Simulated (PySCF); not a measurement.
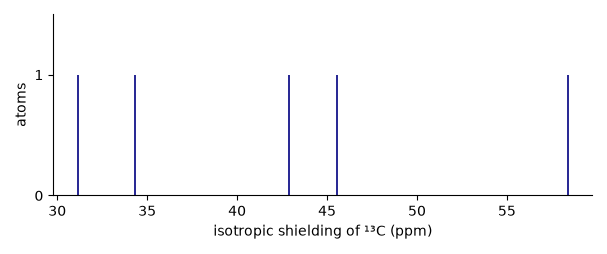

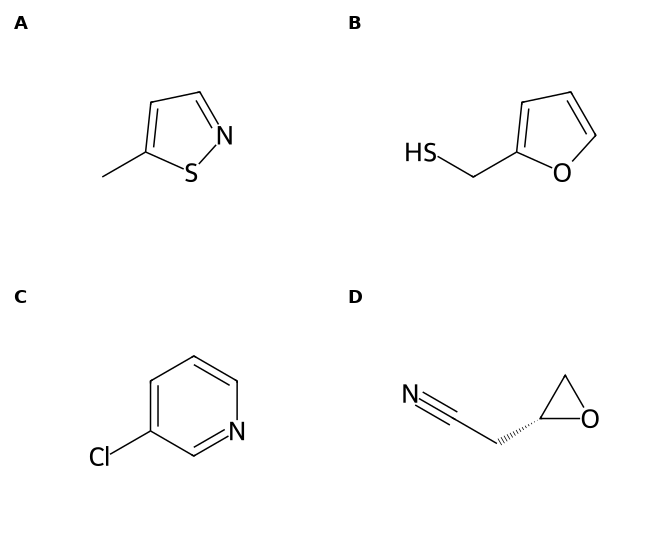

The sticks are computed shieldings of one of the molecules, for one fixed geometry (PBE0-D3(BJ)/def2-SVP) with near-equal lines merged to their mean. Low shielding means a high chemical shift. Method: GIAO PBE0/def2-TZVP NMR shielding, non-relativistic, gas phase (PySCF 2.14.0).

Question: Which molecule gives this pattern?

Answer: C, `Clc1cccnc1`. Its 5 C atoms give lines at 31.1, 34.3, 42.9, 45.5, 58.4 ppm.

Cost: 4 timed runs behind this (PBE0/def2-TZVP NMR shielding; inputs of 11 to 13 atoms) took 21 to 60 s of wall time each, on one thread (processor not recorded).
